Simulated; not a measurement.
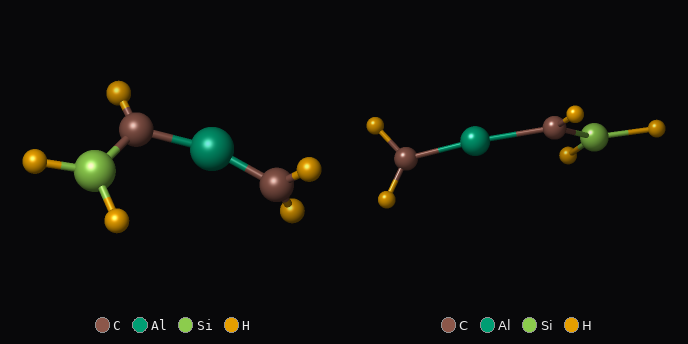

The same structure drawn twice, from different directions.

Computed geometry: PBE0-D4/def2-TZVP optimisation. No frequency run is at hand to confirm it as a minimum.

> What is the molecular formula?

C2H5AlSi, 9 atoms: 2 carbon, 5 hydrogen, 1 aluminium and 1 silicon.

> Count the bonded pairs by element.

3 C–H, 2 C–Al, 2 Si–H, 1 C–Si. Sticks follow a distance rule.

More results for the same structure follow; atom numbers are the same in all pictures, views and colours differ.

**Geometry**

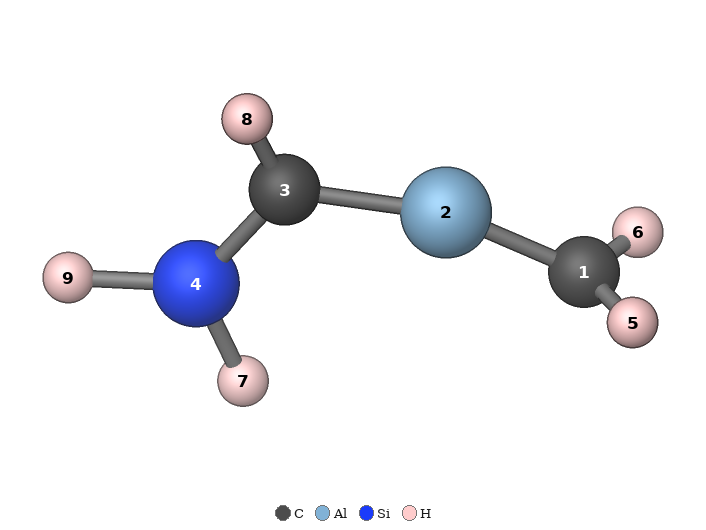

The atoms are numbered. No frequency run is at hand to confirm it as a minimum.

List the bonds and their lengths.

```json
{"bond": "C1–Al2", "length (Å)": "1.794"}
{"bond": "C1–H5", "length (Å)": "1.087"}
{"bond": "C1–H6", "length (Å)": "1.087"}
{"bond": "Al2–C3", "length (Å)": "1.895"}
{"bond": "C3–Si4", "length (Å)": "1.705"}
{"bond": "C3–H8", "length (Å)": "1.087"}
{"bond": "Si4–H7", "length (Å)": "1.478"}
{"bond": "Si4–H9", "length (Å)": "1.484"}
```

**Charges**

The questions are on Mulliken charges. No frequency run is at hand to confirm it as a minimum. Properties computed with RKS PBE0-D4/def2-TZVP.

List the Mulliken charges.

```csv
atom,value (e)
C1,−0.57
Al2,0.31
C3,−0.41
Si4,0.19
H5,0.14
H6,0.14
H7,0.04
H8,0.16
H9,0.01
```

**Dipole moment**

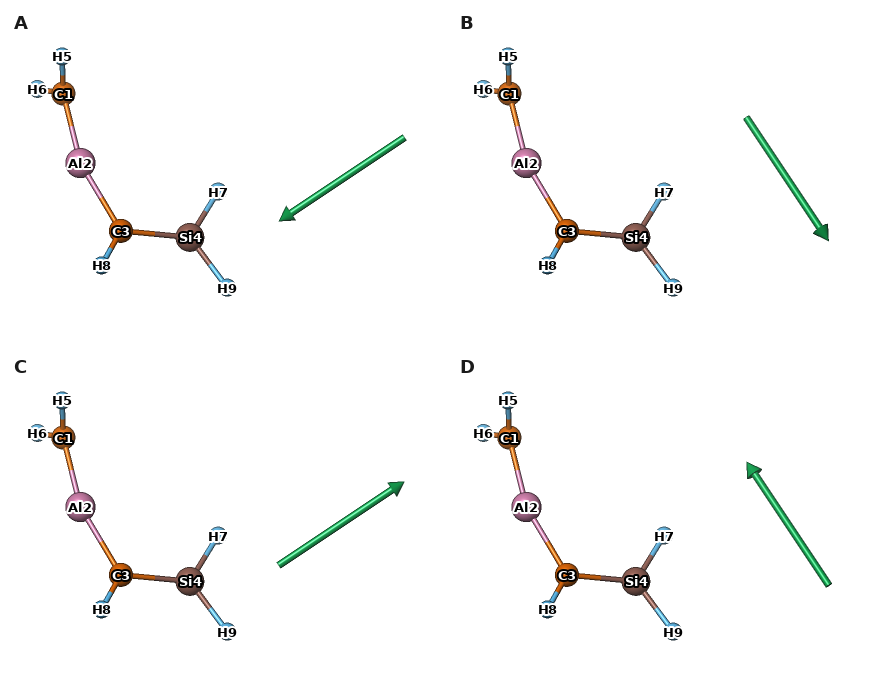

The same molecule four times, each with an arrow. No frequency run is at hand to confirm it as a minimum. Method: RKS PBE0-D4/def2-TZVP.

> Which arrow points along the dipole moment, from the negative to the positive end?

B. The dipole moment is 4.24 D; it points from the side of H5, H6 to the side of H9 (the outermost atoms at the two ends).

**Electronic properties**

No frequency run is at hand to confirm it as a minimum. Properties computed with RKS PBE0-D4/def2-TZVPP.

> Estimate the dispersion correction.

−17.2 kJ/mol.

> What is the LUMO energy (Kohn–Sham orbital)?

−2.22 eV.

> What is the HOMO energy (Kohn–Sham orbital)?

−4.97 eV.

Mulliken values depend strongly on the basis set and can even reverse the polarity of a bond.

Wall-clock times with 9 atoms in the input: PBE0-D4/def2-TZVPP, 4.1 s; PBE0-D4/def2-TZVP, 46 s. They ran on 2 threads of Arm Neoverse V2. Launch command: `dft run in.yaml --threads 2 --pin off --events-out ev --progress --plain --max-ram 4352MiB`. The times give a sense of scale, and aren't a controlled comparison. The hosts were shared with other jobs. The program was a development build.
